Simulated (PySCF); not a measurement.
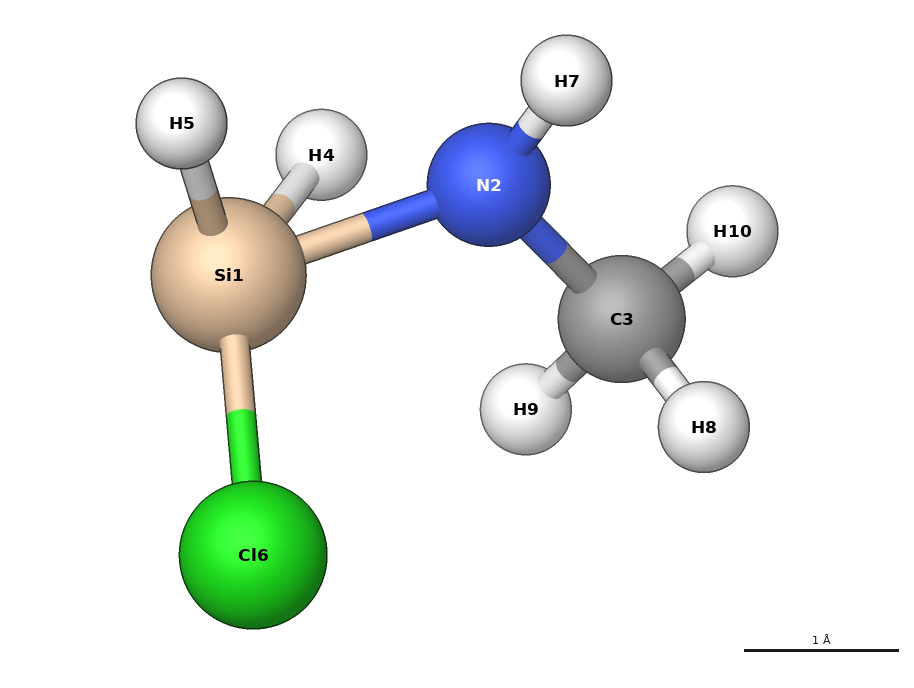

Orthographic view with a scale bar. Computed geometry: PBE0-D4/def2-TZVP saddle-point search.

Write Cartesian coordinates in Å in the frame of the picture: x to the right, y up, z towards the viewer, origin at the mean of the atomic positions.

```xyz
10
CH6ClNSi
Si  -1.52   0.01   0.50
N    0.17   0.59   0.06
C    1.04  -0.28  -0.72
H   -0.92   0.79  -0.78
H   -1.83   0.99   1.58
Cl  -1.36  -1.82   1.51
H    0.68   1.27   0.62
H    1.57  -0.98  -0.07
H    0.41  -0.87  -1.40
H    1.76   0.29  -1.30
```

Time and hardware: the run behind this (10 atoms in its input) took 4.1 min of wall time on 4 threads of Intel Xeon at 2.5 GHz. The host was shared with other jobs, which can slow a run.
